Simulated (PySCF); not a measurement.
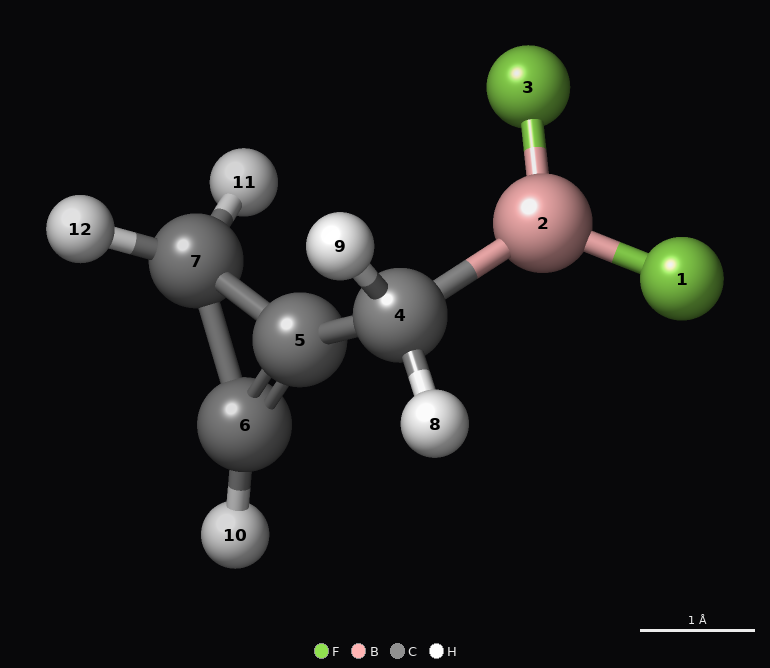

Numbered structure. The geometry was computed by an optimisation with PBE0-D3(BJ)/def2-SVP. No frequency run is at hand to confirm it as a minimum.

Estimate the angles F1–B2–C4, B2–C4–H8, B2–C4–H9, C4–C5–C6, C4–C5–C7, C5–C4–H9, C5–C7–C6, C5–C7–H11, C5–C7–H12, C6–C7–H11, C6–C7–H12, C7–C6–H10.

| angle | degrees |
| --- | --- |
| F1–B2–C4 | 122.0 |
| B2–C4–H8 | 110.8 |
| B2–C4–H9 | 108.2 |
| C4–C5–C6 | 151.8 |
| C4–C5–C7 | 143.5 |
| C5–C4–H9 | 109.6 |
| C5–C7–C6 | 51.3 |
| C5–C7–H11 | 119.8 |
| C5–C7–H12 | 119.4 |
| C6–C7–H11 | 120.0 |
| C6–C7–H12 | 120.1 |
| C7–C6–H10 | 145.6 |

Timing: the PBE0-D3(BJ)/def2-SVP geometry optimisation behind this (12 atoms in its input) took 52 s on one thread of Arm Neoverse V1, with a peak memory of 0.51 GiB. The host was shared, so the time is rough.
